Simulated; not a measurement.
BFH$_{4}$OSi (SMILES FBO[SiH3])

```xyz
8

F    -1.5994   -1.6992    1.4261
B    -0.6854   -0.7877    1.1330
O    -0.4875   -0.4771   -0.1576
Si    0.5210    0.5728   -0.9454
H    -0.0753   -0.2785    2.0298
H    -0.3171    1.5310   -1.7024
H     1.3707    1.2957    0.0346
H     1.3650   -0.2143   -1.8737
```

Geometry: PBE0-D4/def2-TZVP.

Theory: RKS PBE0-D4/def2-TZVPP.

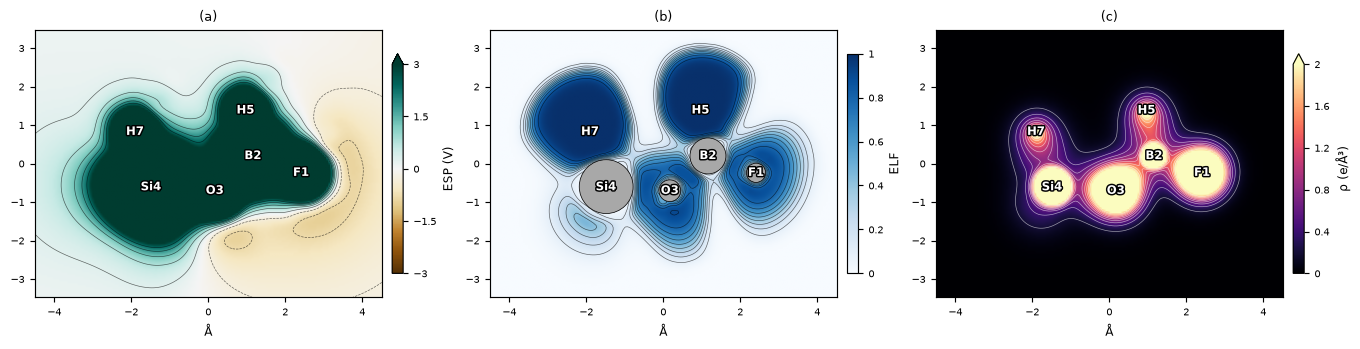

Figure 1. (a) electrostatic potential; (b) electron localisation function; (c) electron density on the plane of atoms B2, O3 and Si4. Grey discs cover the atomic cores in the ELF map.

> Describe what can be read from this map.

The plane passes through F, B, O, Si and H nuclei. B–F (1.32 Å): the density is about 2.2 e/Å³ at the midpoint; the ELF peaks at about 0.85 between the atoms; a polar covalent bond. B–O (1.34 Å): ρ at the midpoint is about 2.2 e/Å³; the ELF peaks at about 0.85 between the atoms; a short, strongly polar bond. Si–O (1.66 Å): ρ is about 1.1 e/Å³ halfway; the ELF peaks at about 0.85 between the atoms; a shared but strongly polarised pair. B–H (1.20 Å): ρ is about 1.3 e/Å³ halfway; the ELF climbs to about 1 towards the hydrogen, as it does in any bond to H (a covalent bond by its length). Si–H (1.48 Å): the density is about 0.83 e/Å³ at the midpoint; the ELF climbs to about 1 towards the hydrogen. The ELF also peaks beside O3 and F1, away from the bonds: lone-pair regions. In this plane, outside the dense part of the molecule, the potential is most negative (−1.0 V) near F1.

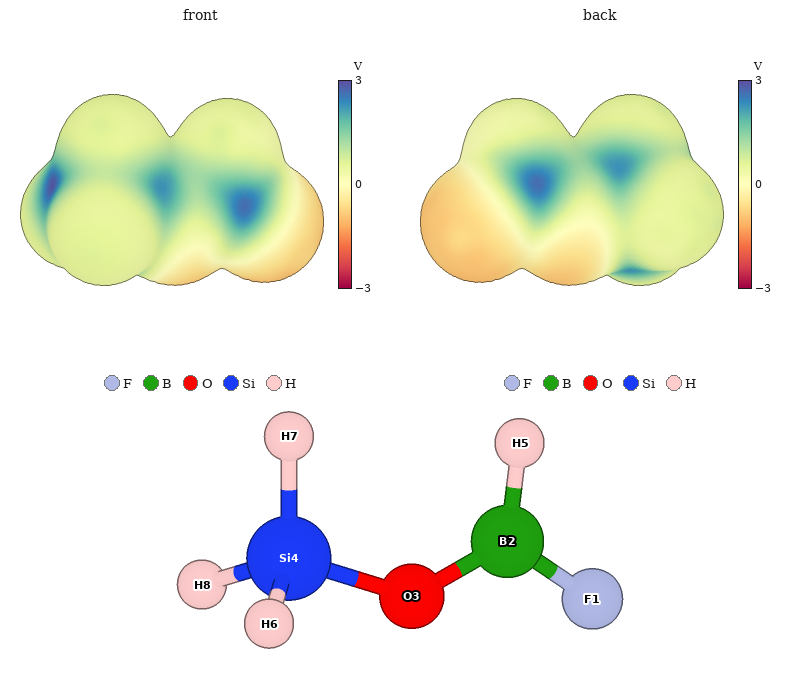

Figure 2. The electrostatic potential painted on the density surface at 0.004 e/bohr³, seen from the front and from behind; the colour scale runs from red (negative) to blue (positive). The bare structure is drawn below in the same view.

> Which sites attract a positive test charge, and which a negative one?

A positive charge is drawn to the negative regions and a negative charge to the positive ones. The most negative region (about −1.0 V) lies over F1, the most positive (about +2.6 V) over B2 and Si4.

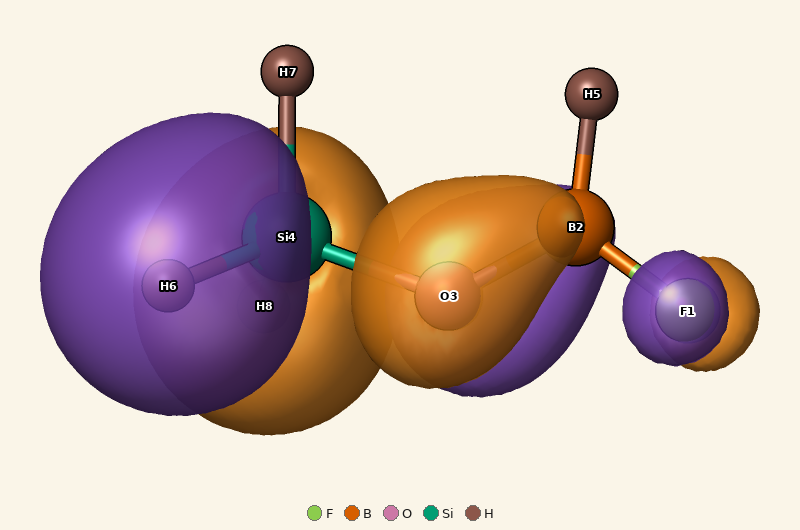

Figure 3. The HOMO−1 at ±0.08 Å⁻³ᐟ² (orange and purple are the two phases), seen at a tilt.

> What is the character of this orbital?

It lies mainly on Si4 (about 30 %), O3 (about 20 %), H8 (about 20 %) and H6 (about 20 %). Its energy is −9.57 eV.

Cost: a run of the PBE0-D4/def2-TZVPP single point behind this (8 atoms in its input) needed 3.4 s on 2 threads of AMD EPYC 7R13. Command: `dft run in.yaml --threads 2 --pin off --events-out ev --progress --plain --max-ram 32768MiB --backend cpu`. The host was shared, so the time is rough. The program was a development build.
